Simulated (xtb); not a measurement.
# CH8B2SSi (SMILES BCBS[SiH3]) at GFN1-xTB

What is the vertical ionisation energy of CH8B2SSi at GFN1-xTB? 

The calculation is run with xtb 6.7.1.

18 further runs of the same task are left out: 18 set aside as unsound or not needed.

### 1 The structure to begin with

CH8B2SSi has 13 atoms, charge 0, and is taken as a singlet. SMILES: `BCBS[SiH3]`. The coordinates come from a GFN2-xTB relaxation. This is one conformer, not always the lowest.

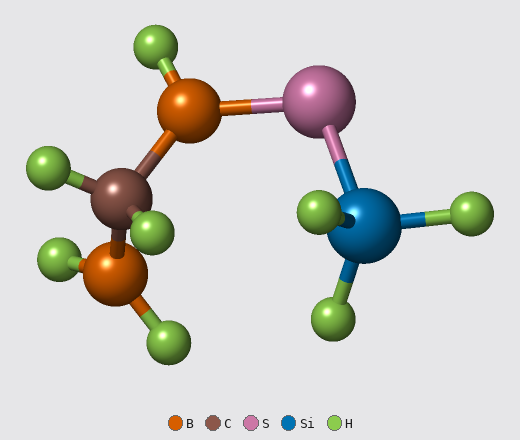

The structure, seen from a chosen angle (boron orange, carbon brown, sulfur pink, silicon blue, hydrogen green).

### 2 Energy and gradient at GFN1-xTB

Contents of start.xyz:

```xyz
13
start
B     -1.31650     1.35598     0.61386
C     -0.30905     0.31660     1.20626
B      1.09616     0.72299     0.59466
S      1.79815    -0.00351    -0.85237
Si     0.46806    -1.56449    -1.54772
H     -1.41078     2.41830     1.09412
H     -1.94892     1.09755    -0.33645
H     -0.57513    -0.71195     0.95835
H     -0.24161     0.41366     2.28995
H      1.73255     1.57807     1.07854
H      1.10231    -1.96257    -2.79305
H     -0.86811    -1.02210    -1.74699
H      0.47287    -2.63853    -0.55915
```

Started as:

```
xtb start.xyz --grad --gfn1 --chrg 0 --json -P 1 > xtb.out 2> xtb.err
```

The log of the run:

```text
* xtb version 6.7.1
[...]
[WARNING] Please study the warnings concerning your input carefully
-1- prog_main_parseArguments: The use of '--gfn1' is discouraged, please use '--gfn 1' next time
########################################################################
[...]
          :  # basis functions                  48          :
[...]
          :  # electrons                        28          :
[...]
          :  Hamiltonian                  GFN1-xTB          :
[...]
          :  net charge                          0          :
          :  unpaired electrons                  0          :
[...]
   *** convergence criteria satisfied after 10 iterations ***
[...]
         ::                     SUMMARY                     ::
         :::::::::::::::::::::::::::::::::::::::::::::::::::::
         :: total energy             -14.821762315352 Eh    ::
         :: gradient norm              0.044219407183 Eh/a0 ::
         :: HOMO-LUMO gap              3.759058549706 eV    ::
         ::.................................................::
         :: SCC energy               -14.976274202881 Eh    ::
         :: -> electrostatic           0.008491108168 Eh    ::
         :: repulsion energy           0.159902887587 Eh    ::
         :: dispersion energy         -0.005391000059 Eh    ::
         :: halogen bond corr.         0.000000000000 Eh    ::
         :: add. restraining           0.000000000000 Eh    ::
         :: total charge               0.000000000000 e     ::
         :::::::::::::::::::::::::::::::::::::::::::::::::::::
[...]
        14        2.0000           -0.4289446             -11.6722 (HOMO)
        15                         -0.2908017              -7.9131 (LUMO)
[...]
     #   Z sym  total        # sym  WBO       # sym  WBO       # sym  WBO
 ---------------------------------------------------------------------------
     1   5 B    3.159 --     2 C    1.053     6 H    0.971     7 H    0.967
                             3 B    0.108
     2   6 C    3.977 --     1 B    1.053     3 B    0.964     9 H    0.948
                             8 H    0.945
     3   5 B    3.328 --     4 S    1.173     2 C    0.964    10 H    0.955
                             1 B    0.108
     4  16 S    2.532 --     5 Si   1.255     3 B    1.173
     5  14 Si   4.240 --     4 S    1.255    11 H    0.936    12 H    0.935
                            13 H    0.934
     6   1 H    0.997 --     1 B    0.971
     7   1 H    0.999 --     1 B    0.967
     8   1 H    1.006 --     2 C    0.945
     9   1 H    1.009 --     2 C    0.948
[...]
          | TOTAL ENERGY              -14.821762315352 Eh   |
          | GRADIENT NORM               0.044219407183 Eh/α |
          | HOMO-LUMO GAP               3.759058549706 eV   |
           -------------------------------------------------
[...]
```

Standard error:

```text
normal termination of xtb
```

Run time: 0.033 s. Hardware: 1 thread of Intel Xeon 6975P-C (Granite Rapids), shared host.

### 3 The doublet cation

Contents of struc.xyz:

```xyz
13

B     -1.31650000     1.35598000     0.61386000
C     -0.30905000     0.31660000     1.20626000
B      1.09616000     0.72299000     0.59466000
S      1.79815000    -0.00351000    -0.85237000
Si     0.46806000    -1.56449000    -1.54772000
H     -1.41078000     2.41830000     1.09412000
H     -1.94892000     1.09755000    -0.33645000
H     -0.57513000    -0.71195000     0.95835000
H     -0.24161000     0.41366000     2.28995000
H      1.73255000     1.57807000     1.07854000
H      1.10231000    -1.96257000    -2.79305000
H     -0.86811000    -1.02210000    -1.74699000
H      0.47287000    -2.63853000    -0.55915000
```

Started as:

```
xtb struc.xyz -c 1 -u 1 --json --gfn 1 --grad | tee run.log
```

The log of the run:

```text
* xtb version 6.7.1
[...]
          :  # basis functions                  48          :
[...]
          :  # electrons                        27          :
[...]
          :  Hamiltonian                  GFN1-xTB          :
[...]
          :  net charge                          1          :
          :  unpaired electrons                  1          :
[...]
   *** convergence criteria satisfied after 19 iterations ***
[...]
         ::                     SUMMARY                     ::
         :::::::::::::::::::::::::::::::::::::::::::::::::::::
         :: total energy             -14.292503628614 Eh    ::
         :: gradient norm              0.025396368973 Eh/a0 ::
         :: HOMO-LUMO gap              3.865802472577 eV    ::
         ::.................................................::
         :: SCC energy               -14.447015516142 Eh    ::
         :: -> electrostatic           0.095867313673 Eh    ::
         :: repulsion energy           0.159902887587 Eh    ::
         :: dispersion energy         -0.005391000059 Eh    ::
         :: halogen bond corr.         0.000000000000 Eh    ::
         :: add. restraining           0.000000000000 Eh    ::
         :: total charge               1.000000000000 e     ::
         :::::::::::::::::::::::::::::::::::::::::::::::::::::
[...]
        14        1.1382           -0.6268062             -17.0563 (HOMO)
        15                         -0.4847406             -13.1905 (LUMO)
[...]
     #   Z sym  total        # sym  WBO       # sym  WBO       # sym  WBO
 ---------------------------------------------------------------------------
     1   5 B    3.004 --     2 C    0.974     6 H    0.936     7 H    0.898
                             3 B    0.101
     2   6 C    3.907 --     1 B    0.974     8 H    0.933     9 H    0.931
                             3 B    0.903
     3   5 B    3.254 --     4 S    1.248     2 C    0.903    10 H    0.851
                             5 Si   0.104     1 B    0.101
     4  16 S    2.446 --     3 B    1.248     5 Si   0.963
     5  14 Si   3.854 --     4 S    0.963    11 H    0.900    12 H    0.899
                            13 H    0.873     3 B    0.104
     6   1 H    0.959 --     1 B    0.936
     7   1 H    0.962 --     1 B    0.898
     8   1 H    0.994 --     2 C    0.933
     9   1 H    0.989 --     2 C    0.931
[...]
          | TOTAL ENERGY              -14.292503628614 Eh   |
          | GRADIENT NORM               0.025396368973 Eh/α |
          | HOMO-LUMO GAP               3.865802472577 eV   |
           -------------------------------------------------
[...]
```

Standard error:

```text
normal termination of xtb
```

Wall time 0.033 s (1 thread of Intel Xeon 6975P-C (Granite Rapids), shared host).

### 4 Summary of results

Level: GFN1-xTB.

| quantity | value |
| --- | --- |
| singlet CH8B2SSi: total energy | -14.82176 Eh |
| singlet CH8B2SSi: dipole moment | 1.32 D |
| singlet CH8B2SSi: HOMO energy | -11.67 eV |
| singlet CH8B2SSi: LUMO energy | -7.91 eV |
| singlet CH8B2SSi: HOMO–LUMO gap | 3.76 eV |
| singlet CH8B2SSi: dispersion energy | -14.15 kJ/mol |
| singlet CH8B2SSi: largest force on an atom | 1.451 eV/Å |
| doublet cation: total energy | -14.29250 Eh |
| doublet cation: HOMO energy (partly filled) | -17.06 eV |
| doublet cation: LUMO energy | -13.19 eV |
| doublet cation: dispersion energy | -14.15 kJ/mol |
| doublet cation: largest force on an atom | 0.745 eV/Å |
| vertical ionisation energy (to the doublet cation) | 14.402 eV |

What this shows: The vertical ionisation energy comes to 14.40 eV (1390 kJ/mol). The largest force (singlet CH8B2SSi) is 1.45 eV/Å: the shape isn't a stationary point for this species at this level. xTB total energies overstate such differences by several eV unless an empirical shift is taken off; none is applied here. Mulliken charges (doublet cation) run from -0.17 on C2 to +0.44 on Si5.
